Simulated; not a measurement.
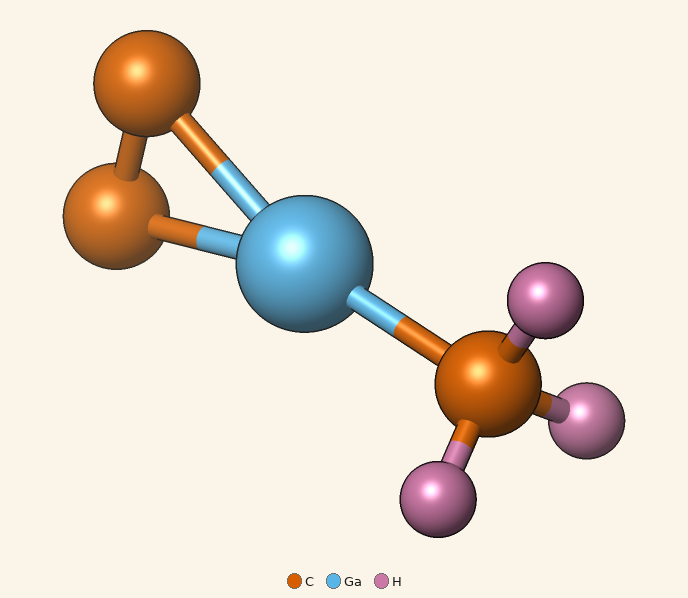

Computed geometry: PBE0-D4/def2-TZVP optimisation. No frequency run is at hand to confirm it as a minimum. Level of theory: RKS PBE0-D4/def2-TZVPP.

Question: Give the dispersion correction at this level.

Answer: −10.7 kJ/mol.

Question: Give the LUMO energy (Kohn–Sham orbital) at this level.

Answer: −1.75 eV.

Question: Estimate the HOMO energy (Kohn–Sham orbital).

Answer: −6.84 eV.

Cost: a run of the PBE0-D4/def2-TZVPP calculation behind this (7 atoms in its input) took 5.5 s (wall time) on 2 threads of Intel Xeon Platinum 8259CL. The host was shared, so the time is rough. The program was a development build.
